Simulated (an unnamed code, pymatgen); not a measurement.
**What cell gives these lines?**

The list is the powder pattern of one crystalline phase, taken with neutrons of λ = 2.41 Å. Its formula is BeGeBi2. Its calculated density is 7.18 g/cm³.

Calculated pattern (pymatgen): kinematic powder neutron diffraction, constant wavelength, bound coherent scattering lengths of natural elements, Lorentz factor 1/(sin² θ cos θ), nuclear scattering alone, no thermal factor. Listed are lines of intensity 1 or more between 0° and 75°.

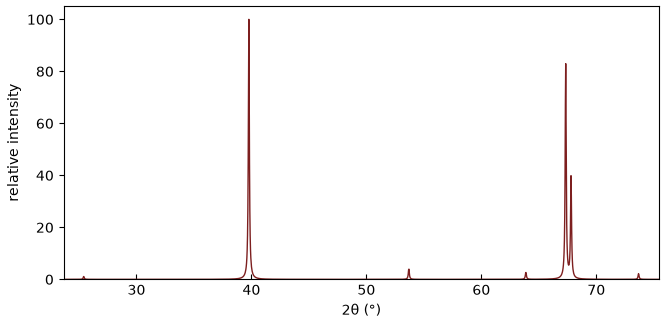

| 2θ (°) | I |
| --- | --- |
| 25.411 | 1.1 |
| 39.776 | 100.0 |
| 53.691 | 4.1 |
| 63.874 | 2.8 |
| 67.337 | 82.9 |
| 67.804 | 39.0 |
| 73.678 | 2.2 |

Find the lattice, the cell and the symmetry.

The lines index on tetragonal axes, where 1/d² = (h² + k²)/a² + l²/c². Least squares over the listed lines gives 1/a² = 0.026782 and 1/c² = 0.006534 Å⁻².

| 2θ (°) | 1/d² obs | hkl | 1/d² calc |
| --- | --- | --- | --- |
| 25.411 | 0.03331 | 101 | 0.03332 |
| 39.776 | 0.07970 | 112 | 0.07970 |
| 53.691 | 0.14045 | 211 | 0.14045 |
| 63.874 | 0.19271 | 213 | 0.19271 |
| 67.337 | 0.21167 | 204 | 0.21167 |
| 67.804 | 0.21426 | 220 | 0.21426 |
| 73.678 | 0.24757 | 301 | 0.24757 |

Cell: a = 6.1105 Å, c = 12.3716 Å; volume 461.9 Å³.

All indices obey h+k+l=2n, so the lattice is body-centred (I). Further conditions: hhl: 2h+l=4n (conditions on zones mark glide planes, those on rows screw axes). Absences alone leave I4_1md and I-42d; intensities must choose among them. The listed lines don't settle it: they also obey conditions that the true group lacks (for one, hk0: k=2n), since the lines that break them are weak, overlapped or out of range. Groups such as I4_1/amd and I4_1/a, each with conditions of its own, can't be excluded from this list.

Z = ρV/(1.6605 M) = 7.18 × 461.9/(1.6605 × 499.61) = 4.00, so Z = 4.

The structure behind the pattern is BeGeBi2 in I-42d (no. 122):

| site | atom | x | y | z |
| --- | --- | --- | --- | --- |
| 8d | Bi | 0.2856 | 3/4 | 1/8 |
| 4a | Ge | 0 | 1/2 | 1/4 |
| 4b | Be | 1/2 | 0 | 1/4 |

A made-up structure: cell and coordinates come from a PBE relaxation of a made-up starting structure.

What the underlying runs cost (BeGeBi2), all on 4 threads of Arm Neoverse V1, shared host:

| program | run | level | atoms | k-mesh | cutoff | wall time |
| --- | --- | --- | --- | --- | --- | --- |
| pymatgen | neutron powder pattern | – | – | – | – | 1.5 s |
| unnamed code | cell relaxation | PBE | 8 | 6×6×6 | 420 eV | 48 s |

[A formula made up here can match a known compound.]
